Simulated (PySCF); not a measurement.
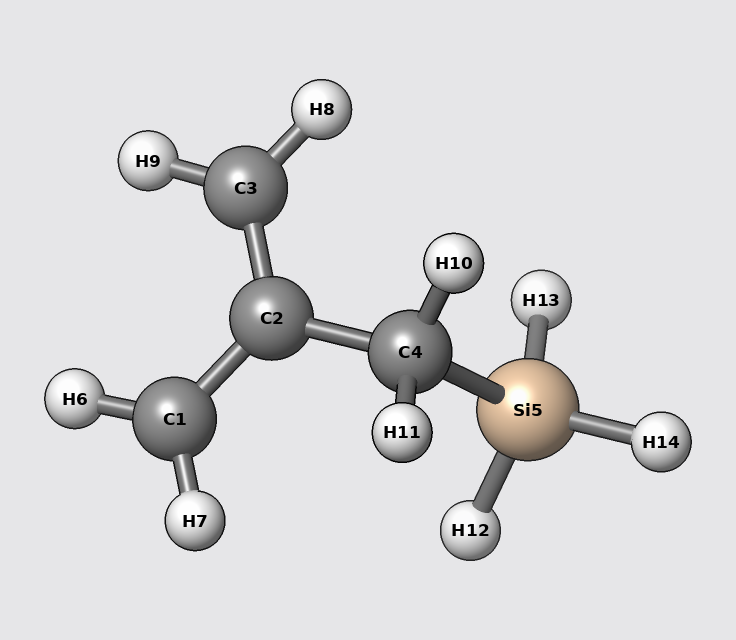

The species is neutral and a spin doublet. The computed structure is the end point of a GFN2-xTB optimisation. No frequency run is at hand to confirm it as a minimum. Level of theory: UKS B3LYP, pcH-1 on C H Si, non-relativistic (PySCF 2.14.0).

Give the isotropic hyperfine couplings (Fermi-contact term alone) of C1, C2, C3, C4, Si5, H6, H7, H8, H9, H10, H11, H12, H13, H14.

```
atom  isotope  a_iso (MHz)
  C1      13C         55.1
  C2      13C        −48.4
  C3      13C         55.2
  C4      13C          4.6
 Si5     29Si         20.0
  H6       1H        −40.2
  H7       1H        −42.2
  H8       1H        −42.2
  H9       1H        −40.2
 H10       1H         −8.4
 H11       1H         −8.0
 H12       1H          4.0
 H13       1H          4.2
 H14       1H         −3.9
```

The geometry is semi-empirical. Around Si such bond lengths and angles can be off by a tenth of an ångström or more and by several degrees, and values that hang on the shape move with them.

The PySCF run behind this (14 atoms in its input) needed 31 s on one thread of AMD EPYC 7B13, with a peak memory of 0.86 GiB. The host was shared with other jobs, which can slow a run.
